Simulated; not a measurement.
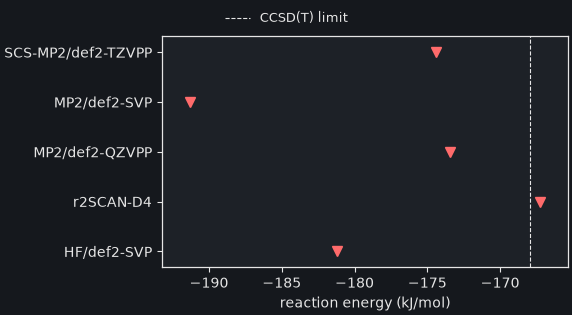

Electronic reaction energy of CH₂BF₃ (BC(F)(F)F) + GeH₄O ([OH][GeH3]) → BGeH₅O (B[O][GeH3]) + CHF₃ (FC(F)F) (SMILES in brackets) at several levels (functionals in def2-TZVPP unless a basis is named), isolated molecules at PBE0-D4 triple-zeta geometries, minima by their frequencies, no zero-point or thermal terms. The line is frozen-core CCSD(T) at the basis limit (MP2 extrapolated from triple and quadruple zeta, plus CCSD(T) less MP2 in a smaller set). The distance of SCS-MP2/def2-TZVPP, MP2/def2-SVP, MP2/def2-QZVPP and HF/def2-SVP to the limit includes basis error. The limit lies 4.8 kJ/mol from CCSD(T)/def2-TZVPP, so the line itself is uncertain by a part of that.

**What range do the values span, the line included?**

From −191.3 kJ/mol (MP2/def2-SVP) to −167.2 kJ/mol (r2SCAN-D4).

**Give the values.**

```
             level  kJ/mol  less CCSD(T) limit
SCS-MP2/def2-TZVPP  −174.4                −6.5
      MP2/def2-SVP  −191.3               −23.4
    MP2/def2-QZVPP  −173.4                −5.5
         r2SCAN-D4  −167.2                 0.7
       HF/def2-SVP  −181.2               −13.3
     CCSD(T) limit  −167.9                 0.0
```

Caveats: no scalar relativity up to krypton; outer-core shells are correlated without core-valence functions, which makes the correlated values less sure.
